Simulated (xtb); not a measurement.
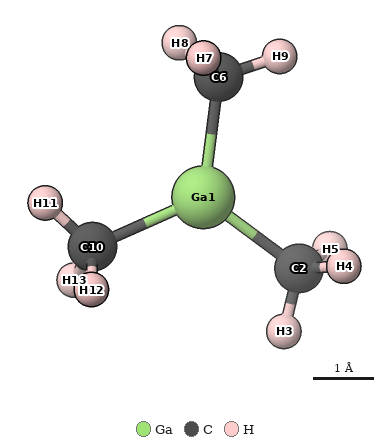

The structure as given in the input (ball-and-stick view, seen at a tilt; atoms are numbered from 1 in the order of the input). Sticks mark near contacts.

# Frequency calculation of C$_{3}$H$_{9}$Ga (part 1 of 2)

System: C$_{3}$H$_{9}$Ga.
Method: GFN1-xTB (xtb 6.7.1).

The geometry was optimised with GFN1-xTB.

## The input (mol.xyz)
```
13
C3H9Ga
Ga     0.000037    -0.000440    -0.011562
C      2.041413    -0.014812    -0.015103
H      2.479711    -1.017113    -0.061539
H      2.443516     0.462616     0.887391
H      2.449821     0.547893    -0.863507
C     -1.007423     1.775017    -0.004870
H     -1.602219     1.890341     0.910054
H     -1.716973     1.843088    -0.838573
H     -0.358936     2.654839    -0.070292
C     -1.034012    -1.760468     0.011520
H     -2.121623    -1.637686    -0.019111
H     -0.808583    -2.343151     0.913560
H     -0.764740    -2.400115    -0.837969
```

## File .CHRG
```
0
```

## File .UHF
```
0
```

## File xtb.inp
```
$hess
   sccacc=0.005
$end
```

Hardware: 1 thread of Intel Xeon @ 2.70GHz, 189 GiB of memory available, shared host.

Command:
```bash
xtb mol.xyz --gfn 1 -I xtb.inp --hess | tee out.txt
```

## Output
```
* xtb version 6.7.1
   ID    Z sym.   atoms
    1   31 Ga     1
    2    6 C      2, 6, 10
    3    1 H      3-5, 7-9, 11-13

           -------------------------------------------------
          |                Calculation Setup                |
           -------------------------------------------------

          program call               : xtb mol.xyz --gfn 1 -I xtb.inp --hess
          coordinate file            : mol.xyz
          omp threads                :                     1

           -------------------------------------------------
          |                 G F N 1 - x T B                 |
           -------------------------------------------------

      * Hamiltonian:
        H0-scaling (s, p, d)           1.850000    2.250000    2.000000
        zeta-weighting                 0.000000
      * Dispersion:
        s8                             2.400000
        a1                             0.630000
        a2                             5.000000
        s9                             0.000000
      * Repulsion:
        kExp                           1.500000
        rExp                           1.000000
      * Coulomb:
        alpha                          2.000000
        third order                    atomic
        anisotropic                    false
      * Halogen bond correction:
        rad-scale                      1.300000
        damping                        0.440000

          ...................................................
          :                      SETUP                      :
          :.................................................:
          :  # basis functions                  40          :
          :  # atomic orbitals                  39          :
          :  # shells                           27          :
          :  # electrons                        24          :
          :  # halogen bonds                     0          :
          :  max. iterations                   250          :
          :  Hamiltonian                  GFN1-xTB          :
          :  restarted?                      false          :
          :  GBSA solvation                  false          :
          :  PC potential                    false          :
          :  electronic temp.          300.0000000     K    :
          :  accuracy                    1.0000000          :
          :  -> integral cutoff          0.2500000E+02      :
          :  -> integral neglect         0.1000000E-07      :
          :  -> SCF convergence          0.1000000E-05 Eh   :
          :  -> wf. convergence          0.2000000E-04 e    :
          :  Broyden damping             0.4000000          :
          :  net charge                          0          :
          :  unpaired electrons                  0          :
          ...................................................

 iter      E             dE          RMSdq      gap      omega  full diag
   1    -12.6219353 -0.126219E+02  0.751E+00    5.83       0.0  T
   2    -12.6252902 -0.335488E-02  0.456E+00    5.86       1.0  T
   3    -12.6257739 -0.483643E-03  0.313E-01    5.89       1.0  T
   4    -12.6259885 -0.214627E-03  0.447E-02    5.88       1.0  T
   5    -12.6259988 -0.102661E-04  0.142E-02    5.88       2.0  T
   6    -12.6259993 -0.537921E-06  0.650E-04    5.88      42.7  T
   7    -12.6259993 -0.782219E-10  0.247E-04    5.88     112.1  T
   8    -12.6259993 -0.240341E-09  0.688E-06    5.88    4030.4  T
   9    -12.6259993 -0.166978E-12  0.419E-07    5.88   66174.0  T

   *** convergence criteria satisfied after 9 iterations ***

         #    Occupation            Energy/Eh            Energy/eV
      -------------------------------------------------------------
         1        2.0000           -0.6062564             -16.4971
       ...           ...                  ...                  ...
         6        2.0000           -0.5012890             -13.6408
         7        2.0000           -0.5012786             -13.6405
         8        2.0000           -0.4962129             -13.5026
         9        2.0000           -0.4962026             -13.5024
        10        2.0000           -0.4925085             -13.4018
        11        2.0000           -0.4045992             -11.0097
        12        2.0000           -0.4045870             -11.0094 (HOMO)
        13                         -0.1884404              -5.1277 (LUMO)
        14                         -0.1594917              -4.3400
        15                         -0.1164517              -3.1688
        16                         -0.1164386              -3.1685
        17                         -0.1092390              -2.9725
       ...                                ...                  ...
        39                          0.7655226              20.8309
      -------------------------------------------------------------
                  HL-Gap            0.2161467 Eh            5.8816 eV
             Fermi-level           -0.2965137 Eh           -8.0685 eV

 SCC (total)                   0 d,  0 h,  0 min,  0.018 sec
 SCC setup                      ...        0 min,  0.000 sec (  0.762%)
 Dispersion                     ...        0 min,  0.000 sec (  0.384%)
 classical contributions        ...        0 min,  0.000 sec (  0.392%)
 integral evaluation            ...        0 min,  0.005 sec ( 24.668%)
 iterations                     ...        0 min,  0.004 sec ( 22.782%)
 molecular gradient             ...        0 min,  0.009 sec ( 49.533%)
 printout                       ...        0 min,  0.000 sec (  1.418%)

         :::::::::::::::::::::::::::::::::::::::::::::::::::::
         ::                     SUMMARY                     ::
         :::::::::::::::::::::::::::::::::::::::::::::::::::::
         :: total energy             -12.469890596992 Eh    ::
         :: gradient norm              0.000039331275 Eh/a0 ::
         :: HOMO-LUMO gap              5.881649907617 eV    ::
         ::.................................................::
         :: SCC energy               -12.625999292251 Eh    ::
         :: -> electrostatic           0.005056345678 Eh    ::
         :: repulsion energy           0.159467658668 Eh    ::
         :: dispersion energy         -0.003358963409 Eh    ::
         :: halogen bond corr.         0.000000000000 Eh    ::
         :: add. restraining           0.000000000000 Eh    ::
         :: total charge              -0.000000000000 e     ::
         :::::::::::::::::::::::::::::::::::::::::::::::::::::

           -------------------------------------------------
          |                Numerical Hessian                |
           -------------------------------------------------
step length          :   0.00500
SCC accuracy         :   0.00500
Hessian scale factor :   1.00000
frozen atoms in %    :   0.00000    0
RMS gradient         :   0.00004
estimated CPU  time      0.02 min

writing file <hessian>.

 projected vibrational frequencies (cm⁻¹)
eigval :       -0.00    -0.00    -0.00     0.00     0.00     0.00
eigval :       17.80    18.68    42.55    97.94   135.40   135.47
eigval :      467.35   524.01   524.14   531.30   531.47   575.48
eigval :      615.30   655.33   655.37  1245.65  1252.41  1252.43
eigval :     1446.41  1446.55  1446.56  1446.77  1446.79  1447.73
eigval :     2940.64  2940.72  2943.18  2967.50  2967.55  2967.76
eigval :     2987.01  2987.19  2987.30
           -------------------------------------------------
          |                Property Printout                |
           -------------------------------------------------

    * Orbital Energies and Occupations

         #    Occupation            Energy/Eh            Energy/eV
      -------------------------------------------------------------
         1        2.0000           -0.6062565             -16.4971
         2        2.0000           -0.6046546             -16.4535
         3        2.0000           -0.6046439             -16.4532
         4        2.0000           -0.5282815             -14.3753
         5        2.0000           -0.5018473             -13.6560
         6        2.0000           -0.5012890             -13.6408
         7        2.0000           -0.5012786             -13.6405
         8        2.0000           -0.4962129             -13.5026
         9        2.0000           -0.4962026             -13.5024
        10        2.0000           -0.4925085             -13.4018
        11        2.0000           -0.4045992             -11.0097
        12        2.0000           -0.4045870             -11.0094 (HOMO)
        13                         -0.1884404              -5.1277 (LUMO)
        14                         -0.1594917              -4.3400
        15                         -0.1164517              -3.1688
        16                         -0.1164386              -3.1685
        17                         -0.1092390              -2.9725
        18                         -0.1091628              -2.9705
        19                         -0.0963476              -2.6218
        20                         -0.0963124              -2.6208
        21                         -0.0952550              -2.5920
        22                         -0.0390159              -1.0617
        23                         -0.0057688              -0.1570
       ...                                ...                  ...
        39                          0.7655226              20.8309
      -------------------------------------------------------------
                  HL-Gap            0.2161467 Eh            5.8816 eV
             Fermi-level           -0.2965137 Eh           -8.0685 eV

  Mulliken/CM5 charges         n(s)   n(p)   n(d)
     1Ga    0.32712  0.27717   1.363  1.052  0.258
     2C    -0.22853 -0.36421   1.020  3.209  0.000
     3H     0.03807  0.08884   0.962  0.000  0.000
     4H     0.04093  0.09172   0.959  0.000  0.000
     5H     0.04050  0.09127   0.960  0.000  0.000
     6C    -0.22855 -0.36423   1.020  3.209  0.000
     7H     0.04095  0.09174   0.959  0.000  0.000
     8H     0.04047  0.09125   0.960  0.000  0.000
     9H     0.03807  0.08884   0.962  0.000  0.000
    10C    -0.22853 -0.36421   1.020  3.209  0.000
    11H     0.03806  0.08884   0.962  0.000  0.000
    12H     0.04089  0.09167   0.959  0.000  0.000
    13H     0.04055  0.09132   0.959  0.000  0.000

Wiberg/Mayer (AO) data.
largest (>0.10) Wiberg bond orders for each atom

 ---------------------------------------------------------------------------
     #   Z sym  total        # sym  WBO       # sym  WBO       # sym  WBO
```
